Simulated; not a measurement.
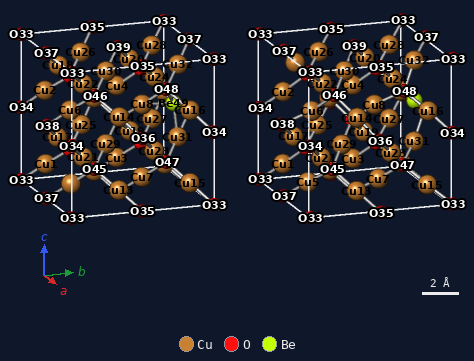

Two geometries of a defect cell of composition Cu$_{32}$O$_{16}$Be (cell charge +1), drawn at one scale. One is the start of a relaxation, the other its converged end. Style: ball-and-stick. Shown: the cell of the calculation, slightly off an axis.

Computed with an electronic-structure code, DFT, PBEsol, PAW, plane waves. Set-up: plane-wave cutoff 420 eV; k-point mesh 1 × 1 × 1; mesh shifted by (0.25, 0.25, 0.25); collinear spin; atoms relaxed in a fixed cell; force threshold 0.03 eV/Å; at most 80 steps.

Q: Which one is relaxed?

A: The right one is the relaxed one. The energy falls by 1.751 eV per cell of the calculation in 6 geometry steps. The largest force component goes from 2.6 to 0.029 eV/Å. The largest moves, 0.30 Å, are those of Cu and Be atoms. Largest moves by element: Be 0.30 Å, Cu 0.29 Å, O 0.29 Å. The cell stays as it was. Among the contacts that change: Be–Cu 1.944 → 2.385 Å, Be–Cu 1.955 → 2.368 Å, Be–O 1.935 → 1.562 Å, Be–O 1.782 → 1.564 Å. Bond angles that change, for instance: Cu–O–Be 62.6° → 85.6°, Cu–O–Be 65.0° → 85.2°, Cu–O–Be 65.7° → 85.1°.

Limits of the set-up: the periodic images lie only 8.4 Å apart, so the values are limited by the cell's size; the cell is charged, on a uniform background, and energies carry no finite-size correction.

Timing: the PBEsol relaxation behind this (49 atoms in its input) needed 6.2 s of wall time on one NVIDIA GB200 GPU, with 8 threads of Arm Neoverse V2. The command was `dft run in.yaml --threads 8 --pin off --max-ram 118750MiB --runs-dir r --events-out ev --progress --plain --backend cuda --devices 0, --max-vram 170GiB`. The host was shared, and the program was a development build.
